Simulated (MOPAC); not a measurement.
# C3H14AsNSi2 (SMILES CN(C)C([SiH3])[SiH2][AsH2]): levels of theory compared

We compute a comparison of 4 runs (MNDO, PM3, PM6, PM7) of C3H14AsNSi2. 

The calculation is run with MOPAC 23.2.5.

4 further runs of the same task are left out: 1 that didn't finish, 3 set aside as unsound or not needed.

### 1 The molecule

The species is C3H14AsNSi2 (21 atoms), meant as a singlet with charge 0. As SMILES, `CN(C)C([SiH3])[SiH2][AsH2]`. The shape comes from a force field and isn't a relaxed structure. This is one conformer, not always the lowest.

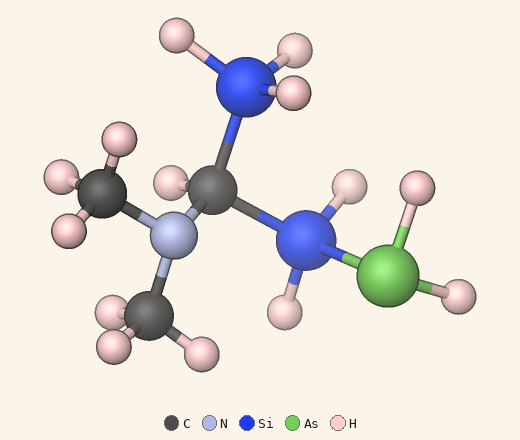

Viewed from a chosen angle; carbon dark grey, nitrogen light blue, silicon blue, arsenic green, hydrogen pink.

### 2 Energy and forces at MNDO (run 1)

job.mop

```
MNDO SINGLET 1SCF DISP BONDS GRADIENTS AUX(PRECISION=6) T=10M THREADS=1
C3H14AsNSi2

C -2.268000 1 -0.035100 1 0.527100 1
N -0.942700 1 -0.546100 1 0.116900 1
C -1.152700 1 -1.553100 1 -0.945200 1
C -0.060000 1 0.559200 1 -0.356400 1
Si 0.250700 1 1.866300 1 0.974400 1
Si 1.662800 1 -0.047600 1 -0.848400 1
As 2.536200 1 -1.416500 1 0.811700 1
H -2.967600 1 -0.870100 1 0.749900 1
H -2.190700 1 0.536700 1 1.473500 1
H -2.716800 1 0.607200 1 -0.263100 1
H -1.493200 1 -1.078000 1 -1.892200 1
H -0.223400 1 -2.127900 1 -1.130300 1
H -1.904500 1 -2.310800 1 -0.633900 1
H -0.507300 1 1.070000 1 -1.237500 1
H -0.976000 1 2.637300 1 1.224500 1
H 1.287700 1 2.806900 1 0.523700 1
H 0.685600 1 1.212200 1 2.217200 1
H 1.585400 1 -0.802000 1 -2.108000 1
H 2.561100 1 1.096200 1 -1.067800 1
H 2.883300 1 -0.192000 1 1.719600 1
H 3.950000 1 -1.412900 1 0.144300 1
```

Command:

```
$ mopac job.mop
```

job.out:

```text
MOPAC v23.2.5
MNDO CALCULATION RESULTS
[...]
           Empirical Formula: C3 H14 N Si2 As  =    21 atoms
      MOLECULAR POINT GROUP   :   C1
[...]
     SCF FIELD WAS ACHIEVED
[...]
                              SUM =         18.82113 KCAL/MOL = FINAL HEAT OF FORMATION
          TOTAL ENERGY            =      -1088.03599 EV
          ELECTRONIC ENERGY       =      -5255.78961 EV
          CORE-CORE REPULSION     =       4167.75362 EV
          COSMO AREA              =        195.35 SQUARE ANGSTROMS
          COSMO VOLUME            =        217.88 CUBIC ANGSTROMS
          GRADIENT NORM           =        127.24605          =       27.76736 PER ATOM
          IONIZATION POTENTIAL    =         10.163138 EV
          HOMO LUMO ENERGIES (EV) =        -10.163 -1.278
          NO. OF FILLED LEVELS    =         22
          MOLECULAR WEIGHT        =        195.2429         POINT GROUP:  C1
[...]
 DIPOLE           X         Y         Z       TOTAL
 POINT-CHG.    -0.715     2.091    -1.597     2.726
 HYBRID        -0.119     1.135    -1.199     1.655
 SUM           -0.834     3.226    -2.796     4.350
[...]
 * JOB ENDED NORMALLY *
[...]
```

It took 0.04 s on 1 thread of Arm Neoverse N1, shared host.

### 3 Energy and gradient at PM3 (run 2)

job.mop: that of step 2 with these lines changed.

```diff
@@ -1,3 +1,3 @@
-MNDO SINGLET 1SCF DISP BONDS GRADIENTS AUX(PRECISION=6) T=10M THREADS=1
-C3H14AsNSi2
+PM3 BONDS GRADIENTS DISP 1SCF AUX(PRECISION=6) THREADS=1
+C3H14AsNSi2 charge 0
```

Command:

```
$ mopac job.mop
```

job.out:

```text
MOPAC v23.2.5
PM3 CALCULATION RESULTS
[...]
           Empirical Formula: C3 H14 N Si2 As  =    21 atoms
      MOLECULAR POINT GROUP   :   C1
[...]
     SCF FIELD WAS ACHIEVED
[...]
                              SUM =         14.61485 KCAL/MOL = FINAL HEAT OF FORMATION
          TOTAL ENERGY            =      -1003.20361 EV
          ELECTRONIC ENERGY       =      -5012.17162 EV
          CORE-CORE REPULSION     =       4008.96801 EV
          COSMO AREA              =        195.35 SQUARE ANGSTROMS
          COSMO VOLUME            =        217.88 CUBIC ANGSTROMS
          GRADIENT NORM           =         65.96546          =       14.39484 PER ATOM
          IONIZATION POTENTIAL    =          8.920277 EV
          HOMO LUMO ENERGIES (EV) =         -8.920 -0.896
          NO. OF FILLED LEVELS    =         22
          MOLECULAR WEIGHT        =        195.2429         POINT GROUP:  C1
[...]
 DIPOLE           X         Y         Z       TOTAL
 POINT-CHG.    -0.634    -1.088     0.720     1.451
 HYBRID        -0.059     2.274    -1.948     2.995
 SUM           -0.693     1.186    -1.228     1.842
[...]
 * JOB ENDED NORMALLY *
[...]
```

It took 0.04 s on 1 thread of Arm Neoverse N1, shared host.

Run 3 isn't shown in full; the table further down has it.

### 4 Energy and gradient at PM7 (run 4)

c3h14asnsi2.mop

```
BONDS GRADIENTS DISP 1SCF PM7 AUX(PRECISION=6) THREADS=1
job C3H14AsNSi2
CN(C)C([SiH3])[SiH2][AsH2]
C     -2.268000 1    -0.035100 1     0.527100 1
N     -0.942700 1    -0.546100 1     0.116900 1
C     -1.152700 1    -1.553100 1    -0.945200 1
C     -0.060000 1     0.559200 1    -0.356400 1
Si     0.250700 1     1.866300 1     0.974400 1
Si     1.662800 1    -0.047600 1    -0.848400 1
As     2.536200 1    -1.416500 1     0.811700 1
H     -2.967600 1    -0.870100 1     0.749900 1
H     -2.190700 1     0.536700 1     1.473500 1
H     -2.716800 1     0.607200 1    -0.263100 1
H     -1.493200 1    -1.078000 1    -1.892200 1
H     -0.223400 1    -2.127900 1    -1.130300 1
H     -1.904500 1    -2.310800 1    -0.633900 1
H     -0.507300 1     1.070000 1    -1.237500 1
H     -0.976000 1     2.637300 1     1.224500 1
H      1.287700 1     2.806900 1     0.523700 1
H      0.685600 1     1.212200 1     2.217200 1
H      1.585400 1    -0.802000 1    -2.108000 1
H      2.561100 1     1.096200 1    -1.067800 1
H      2.883300 1    -0.192000 1     1.719600 1
H      3.950000 1    -1.412900 1     0.144300 1
```

Command:

```
$ mopac c3h14asnsi2.mop
```

c3h14asnsi2.out:

```text
MOPAC v23.2.5
PM7 CALCULATION RESULTS
[...]
           Empirical Formula: C3 H14 N Si2 As  =    21 atoms
      MOLECULAR POINT GROUP   :   C1
[...]
     SCF FIELD WAS ACHIEVED
[...]
                              SUM =        -11.41491 KCAL/MOL = FINAL HEAT OF FORMATION
          TOTAL ENERGY            =      -1074.87216 EV
          ELECTRONIC ENERGY       =      -5275.55703 EV
          CORE-CORE REPULSION     =       4200.68486 EV
          COSMO AREA              =        195.35 SQUARE ANGSTROMS
          COSMO VOLUME            =        217.88 CUBIC ANGSTROMS
          GRADIENT NORM           =         51.45059          =       11.22744 PER ATOM
          IONIZATION POTENTIAL    =          8.648232 EV
          HOMO LUMO ENERGIES (EV) =         -8.648 -1.149
          NO. OF FILLED LEVELS    =         22
          MOLECULAR WEIGHT        =        195.2429         POINT GROUP:  C1
[...]
 DIPOLE           X         Y         Z       TOTAL
 POINT-CHG.     0.620     1.023    -0.444     1.276
 HYBRID        -1.187    -0.118    -0.715     1.391
 SUM           -0.567     0.905    -1.159     1.576
[...]
 * JOB ENDED NORMALLY *
[...]
```

Run time: 0.06 s. Hardware: 1 thread of Arm Neoverse N1, shared host.

### 5 All runs side by side

```
run  level  heat of formation (kcal/mol)  dipole moment (D)  HOMO energy (eV)  LUMO energy (eV)  wall time
  1   MNDO                         18.82               4.35            -10.16             -1.28     0.04 s
  2    PM3                         14.61               1.84             -8.92             -0.90     0.04 s
  3    PM6                          8.73               1.42             -8.34              0.34     0.06 s
  4    PM7                        -11.41               1.58             -8.65             -1.15     0.06 s
```

### 6 Outcome

| quantity | value |
| --- | --- |
| run 4: total energy | -39.50082 Eh |
| run 4: dipole moment | 1.58 D |
| run 4: HOMO energy | -8.65 eV |
| run 4: LUMO energy | -1.15 eV |
| run 4: HOMO–LUMO gap | 7.50 eV |
| run 4: dispersion energy | -4.44 kJ/mol |
| run 4: heat of formation at this unrelaxed shape | -11.4 kcal/mol |
| run 4: largest force on an atom | 0.934 eV/Å |

The dipole moment (its size) runs from 1.42 D (PM6) to 4.35 D (MNDO). The HOMO–LUMO gap runs from 7.50 eV (PM7) to 8.88 eV (MNDO). Force-field and semi-empirical energies have zeros of their own, so their totals don't compare. All runs together took 0.2 s, the longest 0.06 s.
